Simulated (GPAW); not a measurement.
## Property calculation, with input and output: AlPH₆

The run: property calculation of AlPH₆ (Al(PH3)H3). Method and program: PBE/real-space grid, RKS, scalar-relativistic datasets (GPAW 26.7.0).

The geometry comes from this level: GFN2-xTB.

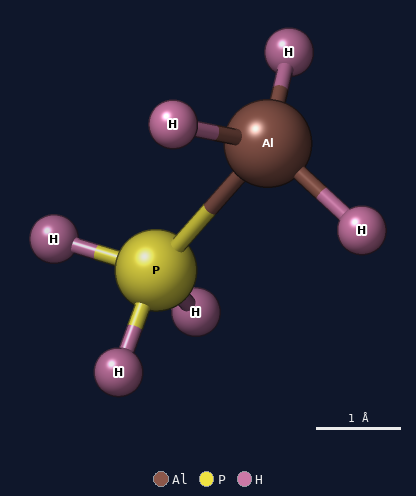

Figure 1. The structure as given in the input (ball-and-stick view, seen at a tilt). Sticks mark near contacts. Bond lengths as drawn: Al–H 1.57 Å, Al–P 2.51 Å and H–P 1.38 Å.

**Key numbers**

```csv
quantity,value
outcome,converged
energy relative to the program's reference atoms,−28.5464 eV
largest force,0.967 eV/Å
HOMO,−6.74 eV
LUMO,−1.14 eV
dipole moment,3.72 D
hardware,"1 thread of Intel Xeon @ 2.50GHz (Skylake/Cascade Lake), 189 GiB of memory available, shared host"
wall time,77 s
peak memory,0.67 GiB
```

**Input (AlH6P.py)**
```python
import numpy as np
from ase import Atoms
from ase.units import Debye
from gpaw import GPAW

# Set up the molecule
atoms = Atoms(['Al', 'P', 'H', 'H', 'H', 'H', 'H', 'H'],
    positions=[[ -0.004720,   0.010610,  -1.471770],
               [ -0.004240,  -0.001220,   1.038800],
               [  0.670990,   0.952590,   1.777140],
               [  0.509580,  -1.071000,   1.747700],
               [ -1.162200,   0.080150,   1.789520],
               [  1.557000,  -0.010290,  -1.624410],
               [ -0.766580,   1.371240,  -1.623740],
               [ -0.799830,  -1.332080,  -1.633240]])
atoms.center(vacuum=4.5)

# GPAW settings
calc = GPAW(mode='fd', h=0.18, xc='PBE', maxiter=150, txt='-')
atoms.calc = calc

energy = atoms.get_potential_energy()
print(f'Energy                  {energy:.5f} eV')
forces = atoms.get_forces()
print('Forces (eV/Ang)')
for symbol, f in zip(atoms.symbols, forces):
    print(f'{symbol:2} {f[0]:9.4f} {f[1]:9.4f} {f[2]:9.4f}')
dipole = atoms.get_dipole_moment() / Debye
print(f'Dipole: {np.linalg.norm(dipole):.3f} D')
homo, lumo = calc.get_homo_lumo()
print(f'HOMO = {homo:.3f} eV')
print(f'LUMO                    {lumo:.3f} eV')
print(f'Gap                     {lumo - homo:.3f} eV')
```

Run as:
```bash
OMP_NUM_THREADS=1 python AlH6P.py
```

**Log**
```
__  _  _
 | _ |_)|_||  |
 |__||  | ||/\| - 26.7.0

units:  Angstrom and eV
cores:  1
OpenMP: False

Versions:
  Python: 3.12.14
  ASE:    3.29.0
  Numpy:  2.5.5
  Scipy:  1.18.1
  Libxc:  7.0.0

Input parameters:
  mode=FD(),
  h=0.18,
  maxiter=150,
  xc=XC(name='PBE')

Diagonalizing LCAO Hamiltonian
Converting LCAO to fd mode
        .----------------------------.
       /|                            |
      / |                            |
     /  |                            |
    /   |                            |
   /    |                            |
  /     |                            |
 *      |                            |
 |      |            H               |
 |      |       H                    |
 |      |         PH                 |
 |      |                            |
 |      |        H                   |
 |      |         Al  H              |
 |      |       H                    |
 |      .----------------------------.
 |     /                            /
 |    /                            /
 |   /                            /
 |  /                            /
 | /                            /
 |/                            /
 *----------------------------*

Atoms  # Å, Bohr magnetons
|   | symbol |        x |        y |        z |    initial magnetic moments |
|---|--------|----------|----------|----------|-----------------------------|
| 0 |     Al | 5.657480 | 5.842690 | 4.661470 | ( 0.0000,  0.0000,  0.0000) |
| 1 |      P | 5.657960 | 5.830860 | 7.172040 | ( 0.0000,  0.0000,  0.0000) |
| 2 |      H | 6.333190 | 6.784670 | 7.910380 | ( 0.0000,  0.0000,  0.0000) |
| 3 |      H | 6.171780 | 4.761080 | 7.880940 | ( 0.0000,  0.0000,  0.0000) |
| 4 |      H | 4.500000 | 5.912230 | 7.922760 | ( 0.0000,  0.0000,  0.0000) |
| 5 |      H | 7.219200 | 5.821790 | 4.508830 | ( 0.0000,  0.0000,  0.0000) |
| 6 |      H | 4.895620 | 7.203320 | 4.509500 | ( 0.0000,  0.0000,  0.0000) |
| 7 |      H | 4.862370 | 4.500000 | 4.500000 | ( 0.0000,  0.0000,  0.0000) |

Unit cell  # Å
| periodic |         x |         y |         z |   lengths |    angles |
|----------|-----------|-----------|-----------|-----------|-----------|
|       no | 11.719200 |  0.000000 |  0.000000 | 11.719200 | 90.000000 |
|       no |  0.000000 | 11.703320 |  0.000000 | 11.703320 | 90.000000 |
|       no |  0.000000 |  0.000000 | 12.422760 | 12.422760 | 90.000000 |

Number of symmetries: 1
Symmetry operations  # r_c * U_cc + t_c -> r_c
|   | kind |            matrix            |
|---|------|------------------------------|
| 0 |  E   |  1, 0, 0,  0, 1, 0,  0, 0, 1 |

BZ-sampling:
  Number of BZ points: 1
  Number of IBZ points: 1

  Monkhorst-Pack size: [1, 1, 1]
  Monkhorst-Pack shift: [0, 0, 0]

K-points  # in reciprocal-cell coordinates
|   |                                coordinates |     weight |
|---|--------------------------------------------|------------|
| 0 | (  0.00000000,   0.00000000,   0.00000000) | 1.00000000 |

Uniform wave function grid shape: (np.int64(63), np.int64(63), np.int64(67))
Spin-components: 1 (collinear spins)
Bands:           13
Projectors:      28
Spin-degeneracy: 2
Datatype:        float64

  Storage: CPU
  Wave functions: 27_655_992 bytes (27_655_992 per core)

Parallelization:
  kpt:    1
  domain: 1
  band:   1

Density:
  Valence electrons: 14.0
  Components: 1
  Grid points: [64 64 68]
  Charge: 0.0  # |e|

Potential:
  Grid points: [64 64 68]

species:
  Al:
    name:    Aluminium
    Z:       13.0
    valence: 3
    core:    10
    charge:  0.0  # [|e|]
    file:    Al.PBE.gz
    compensation charges:
      type: gauss
      rc: 0.34  # [Å]
      lmax: 2
    cutoffs:
      filter: 1.91  # [Å]
      core: 2.36  # [Å]
    projectors
    | kind |    occ | energy [eV] | rcut [Å] |
    |------|--------|-------------|----------|
    |   3s |  2.000 |      -7.753 |    1.085 |
    |   3p |  1.000 |      -2.712 |    1.085 |
    |    s |        |      19.459 |    1.085 |
    |    p |        |      24.499 |    1.085 |
    |    d |        |       0.000 |    1.085 |

    Using partial waves for Al as LCAO basis

  P:
    name:    Phosphorus
    Z:       15.0
    valence: 5
    core:    10
    charge:  0.0  # [|e|]
    file:    P.PBE.gz
    compensation charges:
      type: gauss
      rc: 0.30  # [Å]
      lmax: 2
    cutoffs:
      filter: 1.69  # [Å]
      core: 1.81  # [Å]
    projectors
    | kind |    occ | energy [eV] | rcut [Å] |
    |------|--------|-------------|----------|
    |   3s |  2.000 |     -13.968 |    0.953 |
    |   3p |  3.000 |      -5.506 |    0.953 |
    |    s |        |      13.244 |    0.953 |
    |    p |        |      21.705 |    0.953 |
    |    d |        |       0.000 |    0.953 |

    Using partial waves for P as LCAO basis

  H:
    name:    Hydrogen
    Z:       1.0
    valence: 1
    core:    0
    charge:  0.0  # [|e|]
    file:    H.PBE.gz
    compensation charges:
      type: gauss
      rc: 0.15  # [Å]
      lmax: 2
    cutoffs:
      filter: 0.85  # [Å]
      core: 0.53  # [Å]
    projectors
    | kind |    occ | energy [eV] | rcut [Å] |
    |------|--------|-------------|----------|
    |   1s |  1.000 |      -6.494 |    0.476 |
    |    s |        |      20.717 |    0.476 |
    |    p |        |       0.000 |    0.476 |

    Using partial waves for H as LCAO basis

Reference energy: -15981.277897  # eV

eigensolver:
  PPCG
  Converge bands: occupied
  niter=2

density mixing:
  MSR1-Mixer
  Pratt-step length: 0.05
  Maximum mixing coefficient: 0.75
  Old densities: 10
  SVD Regularization: 0.005
  Good broyden scale: 1.0
  Trust region scale: 1.0
  Backstep threshold: 4.0
  History deletion threshold: 6.0
  Fourier metric: weight=20.0, sigma=0.015

occupation numbers:
  # Zero width

FastPoissonSolver using
    Stencil: 6*3+1=19 point O(h^6) finite-difference Laplacian
    FFT axes: []
    FST axes: [np.int64(0), np.int64(1), np.int64(2)]

xc functional:
  name: PBE with 2 nearest neighbor stencil
interpolation: tri-quintic # 5. degree polynomial

Initialization done in: 8.619 s

convergence criteria:
- Maximum [total energy] change in last 3 cyles: 0.0005 eV / valence electron
- Maximum integral of absolute [dens]ity change: 0.0001 electrons / valence electron
- Maximum integral of absolute [eigenst]ate change: 4e-08 eV^2 / valence electron
maximum number of iterations: 150

SCF iterations
|iter     |     time |      energy | eigst |  dens |
|---------|----------|-------------|-------|-------|
|iter:   1| 00:00:11 |  -30.858656 | +1.17 |       |
|iter:   2| 00:00:17 |  -30.639162 | -0.03 | -0.52 |
|iter:   3| 00:00:22 |  -28.523852 | +0.19 | -0.55 |
|iter:   4| 00:00:28 |  -28.537337 | -0.60 | -1.32 |
|iter:   5| 00:00:33 |  -28.545186 | -1.69 | -1.71 |
|iter:   6| 00:00:38 |  -28.546344 | -2.37 | -2.14 |
|iter:   7| 00:00:44 |  -28.546373c| -3.24 | -3.05 |
|iter:   8| 00:00:49 |  -28.546380c| -3.99 | -3.44 |
|iter:   9| 00:00:54 |  -28.546382c| -4.73 | -4.11c|
|iter:  10| 00:01:00 |  -28.546382c| -5.41 | -4.48c|
|iter:  11| 00:01:05 |  -28.546382c| -6.08 | -4.95c|
|iter:  12| 00:01:10 |  -28.546382c| -6.75 | -5.35c|
|iter:  13| 00:01:16 |  -28.546382c| -7.40c| -5.73c|

Converged in 13 steps
SCF loop duration: 67.277 s (5.175 s/step)
Energy contributions relative to reference atoms: (reference = -15981.277897)

Energy contributions:
  Kinetic:          39.733801
  Coulomb:         -41.386727
  Zero:             -0.077006
  External:          0.000000
  Xc:              -26.816450
  Entropy:           0.000000
  Spinorbit:         0.000000
  ----------------------------
  Free energy:     -28.546382
  Extrapolated:    -28.546382

dipole moment: (0.000167, -0.003205, 0.774268)  # |e|*Ang

Fermi level: -3.941
Eigenvalues  # (at kpt = [0.000, 0.000, 0.000])
| band index |      eig [eV] | occ [0-2] |
|------------|---------------|-----------|
|          0 |       -17.484 |     2.000 |
|          1 |       -10.684 |     2.000 |
|          2 |       -10.681 |     2.000 |
|          3 |       -10.482 |     2.000 |
|          4 |        -7.777 |     2.000 |
|          5 |        -6.739 |     2.000 |
|          6 |        -6.736 |     2.000 |
|          7 |        -1.145 |     0.000 |
|          8 |        -1.142 |     0.000 |
|          9 |        -1.095 |     0.000 |
|         10 |         0.212 |     0.000 |
|         11 |         0.365 |     0.000 |
|         12 |         0.410 |     0.000 |

Gap: 5.591 eV
Transition (v -> c):
  (s=0, k=0, n=6, [0.00, 0.00, 0.00]) -> (s=0, k=0, n=7, [0.00, 0.00, 0.00])
No difference between direct/indirect transitions
vacuum-level: 0.000  # V
Energy                  -28.54638 eV

Forces  # eV/Ang
|        x |        y |        z |
|----------|----------|----------|
|  0.00794 | -0.01300 |  0.17252 |  # Al   0
|  0.00524 | -0.00284 | -0.77827 |  # P    1
|  0.52403 |  0.75494 |  0.30134 |  # H    2
|  0.39797 | -0.81949 |  0.28433 |  # H    3
| -0.90561 |  0.06758 |  0.30378 |  # H    4
|  0.48700 | -0.00282 | -0.08643 |  # H    5
| -0.25230 |  0.44826 | -0.10414 |  # H    6
| -0.25312 | -0.42547 | -0.09634 |  # H    7

Force computation time: 0.188  # s
Forces (eV/Ang)
Al    0.0079   -0.0130    0.1725
P     0.0052   -0.0028   -0.7783
H     0.5240    0.7549    0.3013
H     0.3980   -0.8195    0.2843
H    -0.9056    0.0676    0.3038
H     0.4870   -0.0028   -0.0864
H    -0.2523    0.4483   -0.1041
H    -0.2531   -0.4255   -0.0963
Dipole: 3.719 D
HOMO = -6.736 eV
LUMO                    -1.145 eV
Gap                     5.591 eV
```

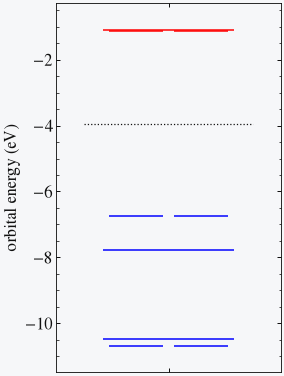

Figure 2. Orbital energies near the frontier; the dotted line parts filled from empty levels, and levels within 0.02 eV of each other stand side by side. Highest filled −6.74 eV, lowest empty −1.14 eV, 5.60 eV apart.
